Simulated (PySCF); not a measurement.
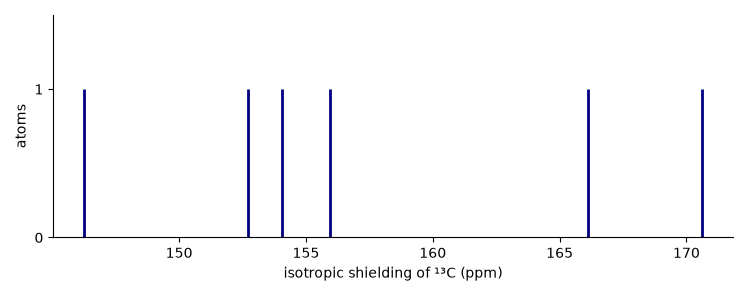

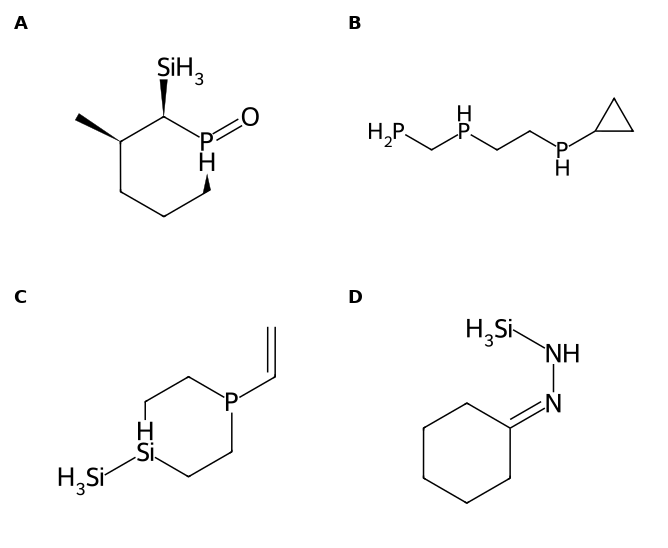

The sticks are computed shieldings of one of the molecules, for one fixed geometry (GFN2-xTB) with near-equal lines merged to their mean. Low shielding means a high chemical shift. Method: GIAO PBE0/pcSseg-1 NMR shielding, non-relativistic, gas phase (PySCF 2.14.0).

**Which molecule gives this pattern?**

A, `C[C@@H]1CCC[P@H](=O)[C@@H]1[SiH3]`. Its 6 C atoms give lines at 146.3, 152.7, 154.1, 155.9, 166.1, 170.6 ppm.

The geometry is semi-empirical. Around P, Si such bond lengths and angles can be off by a tenth of an ångström or more and by several degrees, and values that hang on the shape move with them.

Time and hardware: 4 timed runs behind this (PBE0/pcSseg-1 NMR shielding; inputs of 23 to 24 atoms) took 2.6 to 3.4 min of wall time each, on one thread (processor not recorded).
